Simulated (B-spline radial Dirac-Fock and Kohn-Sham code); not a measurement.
Rn⁴⁺, configuration [Xe] 4f14 5d10 6s2 6p2. Computed with a B-spline radial atomic code: the impulse approximation on Dirac–Fock orbitals (average of configuration). Open shells are averaged over j.

A figure with this caption is to be made: «Compton profiles of the subshells 5p3/2, 6s1/2 and 6p3/2, per electron.» What will it show?

5p3/2: J(0) = 0.205, half width 2.1 a.u., ⟨p⟩ = 4.16 a.u.; 6s1/2: J(0) = 0.667, half width 0.57 a.u., ⟨p⟩ = 1.79 a.u.; 6p3/2: J(0) = 0.496, half width 0.88 a.u., ⟨p⟩ = 1.65 a.u. Of these the tallest at pz = 0 is 6s1/2.

The computed plot:

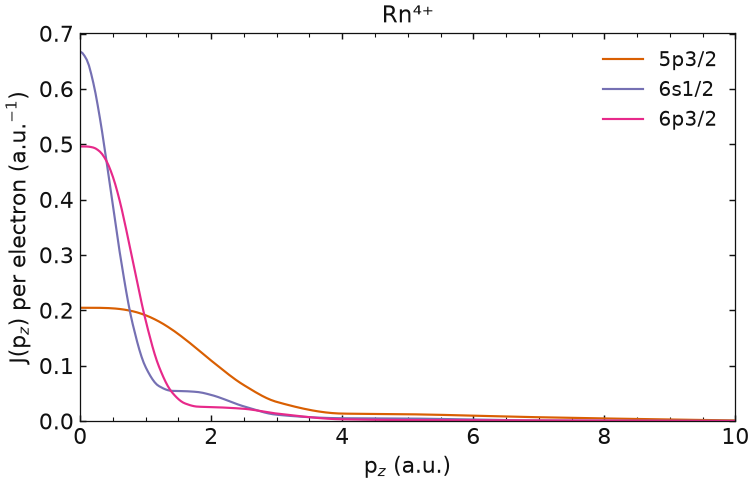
